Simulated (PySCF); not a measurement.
Geometry relaxation of BBr$_{2}$Cl (charge +1) (part 1 of 2)

- system: BBr$_{2}$Cl, charge +1, multiplicity 2
- method: HF/6-31G*, UHF (PySCF 2.14.0)

The atoms were displaced at random from an optimised geometry. The geometry is that of the parent species in another charge or spin state.

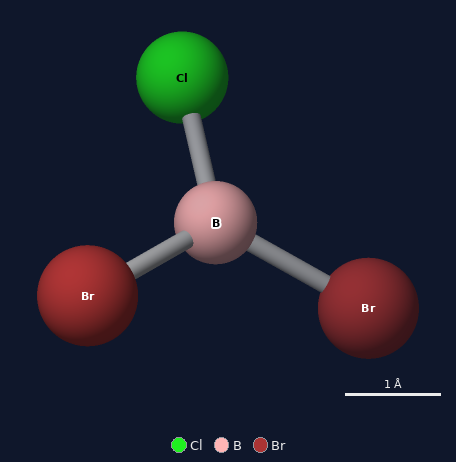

The input geometry (ball-and-stick view, seen at a tilt).

The input (job.py)
```python
from pyscf import gto, symm
from pyscf.hessian import thermo
from pyscf.geomopt.geometric_solver import kernel as optimise

molecule = gto.M(
    atom='''
Cl    -0.171167    -1.617423     0.647866
B     -0.024768    -0.015836     0.007269
Br     1.287423     1.103715     0.774375
Br    -1.062997     0.588617    -1.420363
''',
    charge=1,
    max_memory=1860,
    verbose=3,
    basis='6-31g*',
    spin=1,
)

hf = molecule.UHF()
hf.conv_tol = 1e-10
hf = hf.newton()
converged, mol_eq = optimise(hf, maxsteps=80)
print('converged:', converged)
print(mol_eq.tostring())

hf.reset(mol_eq)
molecule = mol_eq
hf.kernel()
e_final = hf.e_tot
print(f'total energy: {e_final:.8f} hartree')
hess = hf.Hessian().kernel()
modes = thermo.harmonic_analysis(molecule, hess)
thermo.dump_normal_mode(molecule, modes)
symm.geom.TOLERANCE = 1e-3  # for the symmetry number
th = thermo.thermo(hf, modes['freq_au'], 298.15, 101325)
thermo.dump_thermo(molecule, th)
```

Command:
```bash
OMP_NUM_THREADS=1 python job.py
```

Log
```
#|     Arguments passed to driver run_optimizer():      |#
customengine              <pyscf.geomopt.geometric_solver.PySCFEngine object>
maxiter                   80
----------------------------------------------------------
Custom engine selected.
Bonds will be generated from interatomic distances less than 1.20 times sum of covalent radii
12 internal coordinates being used (instead of 12 Cartesians)
Internal coordinate system (atoms numbered from 1):
Distance 1-2
Distance 2-3
Distance 2-4
Angle 1-2-4
Angle 3-2-4
Out-of-Plane 2-1-3-4
Translation-X 1-4
Translation-Y 1-4
Translation-Z 1-4
Rotation-A 1-4
Rotation-B 1-4
Rotation-C 1-4
<class 'geometric.internal.Distance'> : 3
<class 'geometric.internal.Angle'> : 2
<class 'geometric.internal.OutOfPlane'> : 1
<class 'geometric.internal.TranslationX'> : 1
<class 'geometric.internal.TranslationY'> : 1
<class 'geometric.internal.TranslationZ'> : 1
<class 'geometric.internal.RotationA'> : 1
<class 'geometric.internal.RotationB'> : 1
<class 'geometric.internal.RotationC'> : 1
> ===== Optimization Info: ====
> Job type: Energy minimization
> Maximum number of optimization cycles: 80
> Initial / maximum trust radius (Angstrom): 0.100 / 0.300
> Convergence Criteria:
> Will converge when all 5 criteria are reached:
>  |Delta-E| < 1.00e-06
>  RMS-Grad  < 3.00e-04
>  Max-Grad  < 4.50e-04
>  RMS-Disp  < 1.20e-03
>  Max-Disp  < 1.80e-03
> === End Optimization Info ===

Geometry optimization cycle 1
Cartesian coordinates (Angstrom)
 Atom        New coordinates             dX        dY        dZ
  Cl  -0.171167  -1.617423   0.647866    0.000000  0.000000  0.000000
   B  -0.024768  -0.015836   0.007269    0.000000  0.000000  0.000000
  Br   1.287423   1.103715   0.774375    0.000000  0.000000  0.000000
  Br  -1.062997   0.588617  -1.420363    0.000000  0.000000  0.000000

WARN: Mole.unit (angstrom) is changed to Bohr

WARN: HOMO -0.36798102297295 >= LUMO -0.36798102297295

converged SCF energy = -5628.0951668888  <S^2> = 0.75871382  2S+1 = 2.0086949
--------------- SecondOrderUHF_Scanner gradients ---------------
         x                y                z
0 Cl    -0.0065097362    -0.0142923284    -0.0011307436
1 B     0.0390460903     0.0499855107     0.0184687710
2 Br    -0.0279960477    -0.0267235596    -0.0158825001
3 Br    -0.0045403064    -0.0089696228    -0.0014555273
----------------------------------------------
cycle 1: E = -5628.09516689  dE = -5628.1  norm(grad) = 0.0804086
Step    0 : Gradient = 4.020e-02/6.606e-02 (rms/max) Energy = -5628.0951668888
Hessian Eigenvalues: 4.50000e-02 5.00000e-02 5.00000e-02 ... 2.50000e-01 2.50000e-01 3.23879e-01

Geometry optimization cycle 2
Cartesian coordinates (Angstrom)
 Atom        New coordinates             dX        dY        dZ
  Cl  -0.153898  -1.603961   0.694602    0.017269  0.013462  0.046736
   B  -0.031884  -0.079114  -0.068114   -0.007116 -0.063278 -0.075383
  Br   1.302491   1.115482   0.814883    0.015068  0.011767  0.040508
  Br  -1.088218   0.626666  -1.432224   -0.025221  0.038049 -0.011861
converged SCF energy = -5628.10267733919  <S^2> = 0.75801905  2S+1 = 2.008003
--------------- SecondOrderUHF_Scanner gradients ---------------
         x                y                z
0 Cl    -0.0036611070    -0.0053841906     0.0041738731
1 B     0.0215494063     0.0168792118     0.0015048528
2 Br    -0.0101493257    -0.0103748677    -0.0027969374
3 Br    -0.0077389735    -0.0011201535    -0.0028817885
----------------------------------------------
cycle 2: E = -5628.10267734  dE = -0.00751045  norm(grad) = 0.0331555
Step    1 : Displace = 6.448e-02/9.868e-02 (rms/max) Trust = 1.000e-01 (=) Grad = 1.658e-02/2.741e-02 (rms/max) E (change) = -5628.1026773392 (-7.510e-03) Quality = 1.181
Hessian Eigenvalues: 4.74204e-02 5.00000e-02 5.00000e-02 ... 2.38516e-01 2.89645e-01 3.19344e-01

Geometry optimization cycle 3
Cartesian coordinates (Angstrom)
 Atom        New coordinates             dX        dY        dZ
  Cl  -0.076133  -1.616394   0.664278    0.077765 -0.012433 -0.030324
   B  -0.237493  -0.061034   0.046021   -0.205609  0.018080  0.114135
  Br   1.362005   1.105145   0.775088    0.059515 -0.010338 -0.039795
  Br  -1.019888   0.631357  -1.476239    0.068329  0.004691 -0.044015
converged SCF energy = -5628.09946765782  <S^2> = 0.75801215  2S+1 = 2.0079962
--------------- SecondOrderUHF_Scanner gradients ---------------
         x                y                z
0 Cl     0.0100066850     0.0044717652    -0.0068155571
1 B    -0.0194656888     0.0058135652     0.0157456032
2 Br     0.0024906109    -0.0069706905    -0.0035653176
3 Br     0.0069683929    -0.0033146399    -0.0053647285
----------------------------------------------
cycle 3: E = -5628.09946766  dE = 0.00320968  norm(grad) = 0.0313536
Step    2 : Displace = 1.364e-01/2.352e-01 (rms/max) Trust = 1.414e-01 (+) Grad = 1.568e-02/2.570e-02 (rms/max) E (change) = -5628.0994676578 (+3.210e-03) Quality = -0.548
Hessian Eigenvalues: 5.00000e-02 5.00000e-02 5.00000e-02 ... 2.69693e-01 3.14367e-01 3.85204e-01

Geometry optimization cycle 4
Cartesian coordinates (Angstrom)
 Atom        New coordinates             dX        dY        dZ
  Cl  -0.139524  -1.654179   0.657540   -0.063392 -0.037784 -0.006738
   B  -0.164843  -0.094503   0.025126    0.072650 -0.033469 -0.020894
  Br   1.352070   1.172903   0.765943   -0.009935  0.067758 -0.009145
  Br  -1.019212   0.634852  -1.439463    0.000677  0.003495  0.036777
converged SCF energy = -5628.10383333119  <S^2> = 0.75806918  2S+1 = 2.008053
--------------- SecondOrderUHF_Scanner gradients ---------------
         x                y                z
0 Cl     0.0024591478    -0.0022352680    -0.0052405322
1 B    -0.0096599637     0.0062286976     0.0090646946
2 Br     0.0032943193    -0.0000700389    -0.0020498222
3 Br     0.0039064966    -0.0039233906    -0.0017743403
----------------------------------------------
cycle 4: E = -5628.10383333  dE = -0.00436567  norm(grad) = 0.017368
Step    3 : Displace = 6.788e-02/8.225e-02 (rms/max) Trust = 6.821e-02 (-) Grad = 8.684e-03/1.464e-02 (rms/max) E (change) = -5628.1038333312 (-4.366e-03) Quality = 0.767
Hessian Eigenvalues: 5.00000e-02 5.00000e-02 5.00000e-02 ... 2.53647e-01 3.17229e-01 7.02878e-01

Geometry optimization cycle 5
Cartesian coordinates (Angstrom)
 Atom        New coordinates             dX        dY        dZ
  Cl  -0.126678  -1.625455   0.696470    0.012846  0.028724  0.038930
   B  -0.120043  -0.109153  -0.035745    0.044800 -0.014650 -0.060872
  Br   1.326004   1.139184   0.792241   -0.026066 -0.033719  0.026298
  Br  -1.050792   0.654497  -1.443819   -0.031581  0.019645 -0.004356
converged SCF energy = -5628.10535701474  <S^2> = 0.75796486  2S+1 = 2.0079491
--------------- SecondOrderUHF_Scanner gradients ---------------
         x                y                z
0 Cl     0.0026541958     0.0018908574    -0.0000573439
1 B    -0.0004465033     0.0012718275     0.0036330693
2 Br    -0.0014311732    -0.0039276640    -0.0006212742
3 Br    -0.0007765193     0.0007649791    -0.0029544512
----------------------------------------------
cycle 5: E = -5628.10535701  dE = -0.00152368  norm(grad) = 0.00730871
Step    4 : Displace = 5.546e-02/7.651e-02 (rms/max) Trust = 9.647e-02 (+) Grad = 3.654e-03/4.226e-03 (rms/max) E (change) = -5628.1053570147 (-1.524e-03) Quality = 1.016
Hessian Eigenvalues: 5.00000e-02 5.00000e-02 5.00000e-02 ... 2.62526e-01 3.17829e-01 6.52164e-01

Geometry optimization cycle 6
Cartesian coordinates (Angstrom)
 Atom        New coordinates             dX        dY        dZ
  Cl  -0.142488  -1.639052   0.692662   -0.015810 -0.013597 -0.003807
   B  -0.114343  -0.124286  -0.037968    0.005700 -0.015133 -0.002222
  Br   1.325129   1.164208   0.783402   -0.000875  0.025024 -0.008839
  Br  -1.039807   0.658203  -1.428950    0.010985  0.003706  0.014869
converged SCF energy = -5628.10563148803  <S^2> = 0.75801234  2S+1 = 2.0079964
--------------- SecondOrderUHF_Scanner gradients ---------------
         x                y                z
0 Cl     0.0010806692     0.0008475233    -0.0002167168
1 B    -0.0018775210     0.0008018974    -0.0000903530
2 Br    -0.0004415566    -0.0011583695    -0.0004302921
3 Br     0.0012384084    -0.0004910512     0.0007373618
----------------------------------------------
cycle 6: E = -5628.10563149  dE = -0.000274473  norm(grad) = 0.00318588
Step    5 : Displace = 2.107e-02/2.643e-02 (rms/max) Trust = 1.364e-01 (+) Grad = 1.593e-03/2.044e-03 (rms/max) E (change) = -5628.1056314880 (-2.745e-04) Quality = 1.207
Hessian Eigenvalues: 5.00000e-02 5.00000e-02 5.00000e-02 ... 2.72305e-01 3.17575e-01 4.97659e-01

Geometry optimization cycle 7
Cartesian coordinates (Angstrom)
 Atom        New coordinates             dX        dY        dZ
  Cl  -0.149221  -1.644207   0.692475   -0.006733 -0.005155 -0.000187
   B  -0.107592  -0.129848  -0.039921    0.006751 -0.005563 -0.001953
  Br   1.325750   1.173340   0.783092    0.000621  0.009132 -0.000310
  Br  -1.040446   0.659789  -1.426499   -0.000639  0.001586  0.002451
converged SCF energy = -5628.10567136036  <S^2> = 0.75803631  2S+1 = 2.0080202
--------------- SecondOrderUHF_Scanner gradients ---------------
         x                y                z
0 Cl     0.0002244578    -0.0003292053     0.0002081856
1 B    -0.0003793651     0.0000980369     0.0000458483
2 Br     0.0000867317     0.0000121828    -0.0000367643
3 Br     0.0000681757     0.0002189855    -0.0002172695
----------------------------------------------
cycle 7: E = -5628.10567136  dE = -3.98723e-05  norm(grad) = 0.000683053
Step    6 : Displace = 7.820e-03/8.972e-03 (rms/max) Trust = 1.929e-01 (+) Grad = 3.415e-04/4.496e-04 (rms/max) E (change) = -5628.1056713604 (-3.987e-05) Quality = 1.069
Hessian Eigenvalues: 5.00000e-02 5.00000e-02 5.00000e-02 ... 2.54528e-01 3.30346e-01 4.56835e-01

Geometry optimization cycle 8
Cartesian coordinates (Angstrom)
 Atom        New coordinates             dX        dY        dZ
  Cl  -0.150363  -1.643410   0.692020   -0.001143  0.000797 -0.000455
   B  -0.105613  -0.130113  -0.041013    0.001979 -0.000265 -0.001092
  Br   1.325608   1.173688   0.783810   -0.000142  0.000348  0.000718
  Br  -1.041140   0.658908  -1.425670   -0.000694 -0.000880  0.000829
converged SCF energy = -5628.10567334962  <S^2> = 0.75803531  2S+1 = 2.0080192
--------------- SecondOrderUHF_Scanner gradients ---------------
         x                y                z
0 Cl     0.0000569910     0.0000706199     0.0000275982
1 B    -0.0001278827    -0.0001587502    -0.0000629390
2 Br     0.0000291010     0.0000296646     0.0000177864
3 Br     0.0000417908     0.0000584657     0.0000175545
----------------------------------------------
cycle 8: E = -5628.10567335  dE = -1.98925e-06  norm(grad) = 0.000249058
Step    7 : Displace = 1.573e-03/2.261e-03 (rms/max) Trust = 2.728e-01 (+) Grad = 1.245e-04/2.133e-04 (rms/max) E (change) = -5628.1056733496 (-1.989e-06) Quality = 1.110
Hessian Eigenvalues: 5.00000e-02 5.00000e-02 5.00000e-02 ... 2.51392e-01 3.38519e-01 4.29187e-01

Geometry optimization cycle 9
Cartesian coordinates (Angstrom)
 Atom        New coordinates             dX        dY        dZ
  Cl  -0.150722  -1.643377   0.691617   -0.000359  0.000033 -0.000403
   B  -0.105159  -0.129648  -0.040762    0.000454  0.000465  0.000252
  Br   1.325741   1.173720   0.783937    0.000133  0.000032  0.000127
  Br  -1.041368   0.658378  -1.425646   -0.000228 -0.000530  0.000024
converged SCF energy = -5628.10567357509  <S^2> = 0.75803505  2S+1 = 2.008019
--------------- SecondOrderUHF_Scanner gradients ---------------
         x                y                z
0 Cl     0.0000007048     0.0000137272    -0.0000030712
1 B    -0.0000257488    -0.0000461871    -0.0000113486
2 Br     0.0000300327     0.0000274925     0.0000192619
3 Br    -0.0000049887     0.0000049675    -0.0000048422
----------------------------------------------
cycle 9: E = -5628.10567358  dE = -2.25476e-07  norm(grad) = 7.22858e-05
```

Timing: the PySCF run behind this (4 atoms in its input) took 5.2 min on one thread of Intel Xeon 6975P-C (Granite Rapids). The host was shared with other jobs.
